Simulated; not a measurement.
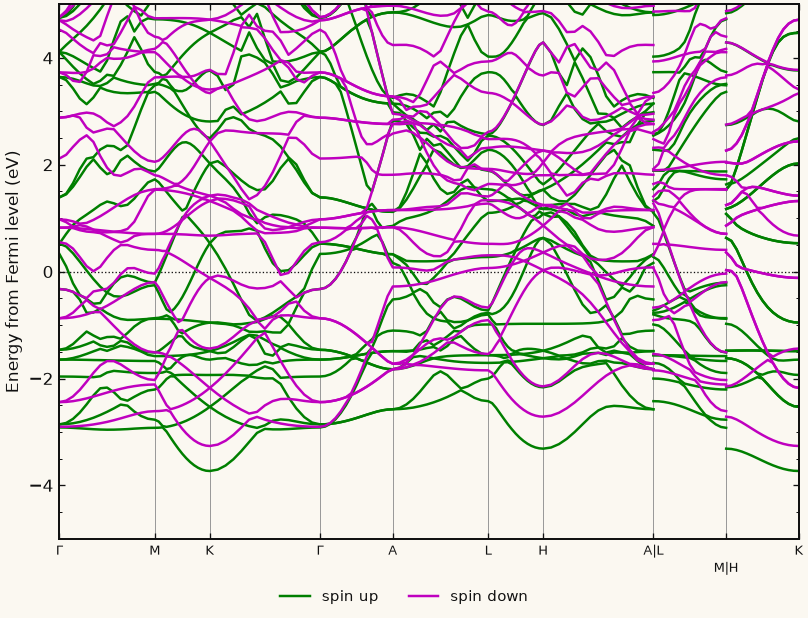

Band structure. Energies are counted from the Fermi level.

### Which Bravais lattice do the labels of the path belong to?

A hexagonal (primitive) lattice: the path Γ–M–K–Γ–A–L–H–A|L–M|H–K runs through the special points of its Brillouin zone.

System: CsMoPb4, space group P6/mmm, 6 atoms in the cell.

DFT PBE, scalar-relativistic, plane waves, PAW, spin-polarised, 6×6×6 k mesh, 420 eV cutoff, Gaussian smearing of 0.1 eV.

### Metal, semiconductor or insulator?

A metal: bands cross the Fermi level along this path.

The structure is an invented one, so it need not be a known or stable phase. Spin-orbit coupling is left out, which matters for Pb.

The run behind this (6 atoms in its input, 2 SCF iterations) took 2.8 min of wall time on one thread of Arm Neoverse V2, with a peak memory of 1.4 GiB. The host was shared with other jobs. The program was a development build.
